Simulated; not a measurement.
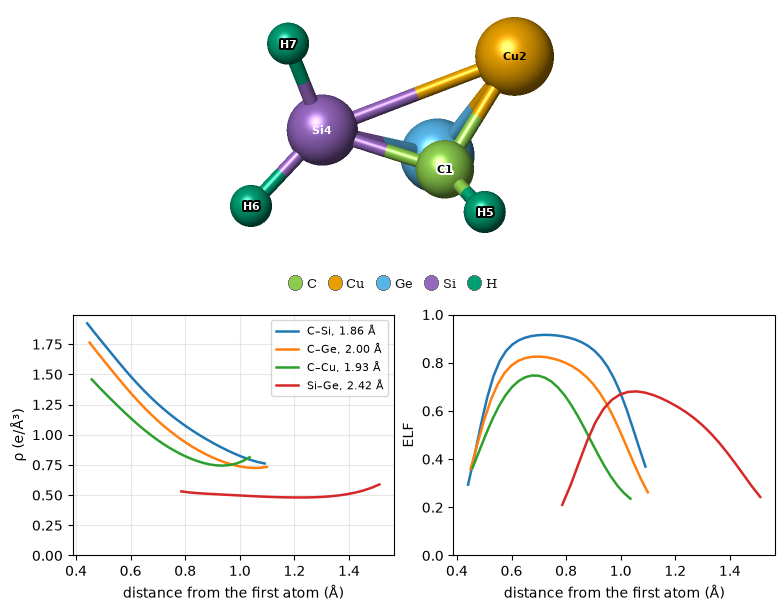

CH3CuGeSi. Electron density and electron localisation function along straight lines between neighbouring atoms. The curves leave out the atomic cores. The structure is drawn too.

Geometry: r2SCAN-D4/def2-SVP.

Method: isolated molecule in a Gaussian basis; Kohn-Sham density functional theory, functional PBE0.

Input file:

```
crystal:
  periodic: [false, false, false]
  atoms:
    - {symbol: C, position_ang: [-0.768171, 2.436350, -0.553359]}
    - {symbol: Cu, position_ang: [-1.387429, 2.108613, 1.241641]}
    - {symbol: Ge, position_ang: [0.158531, 0.736269, -0.056456]}
    - {symbol: Si, position_ang: [0.977512, 3.001507, -0.269782]}
    - {symbol: H, position_ang: [-1.636681, 2.730992, -1.165510]}
    - {symbol: H, position_ang: [1.737821, 3.294025, -1.525725]}
    - {symbol: H, position_ang: [1.252485, 4.081459, 0.732170]}
basis:
  gaussian:
    orbitals: def2-TZVPD
total_charge: 0
hamiltonian:
  xc: {name: PBE0}
output: {forces: true, orbitals: {seedname: orbitals}}
```

Run with:

```sh
dft run input.yaml --threads 2 --pin off --max-ram 4350MiB --events-out events.jsonl --progress --plain --runs-dir runs
```

### What can be read from the curves?

C–Si (1.86 Å): ρ at the midpoint is about 0.9 e/Å³; the ELF peaks at about 0.90 between the atoms (a covalent bond).
C–Ge (2.00 Å): ρ is about 0.74 e/Å³ halfway; the ELF peaks at about 0.85 in the valence shell of C, 0.7 Å from its nucleus, and is about 0.50 at the midpoint.
C–Cu (1.93 Å): the density is about 0.75 e/Å³ at the midpoint; the ELF peaks at about 0.75 in the valence shell of C, 0.7 Å from its nucleus, and is about 0.35 at the midpoint.
Si–Ge (2.42 Å): ρ is about 0.48 e/Å³ halfway; the ELF peaks at about 0.70 in the valence shell of Si, 1.1 Å from its nucleus, and is about 0.60 at the midpoint.

The run behind this (7 atoms in its input) took 6.6 s of wall time on 2 threads of Intel Xeon 6975P-C (Granite Rapids). The host was shared, and the program was a development build.
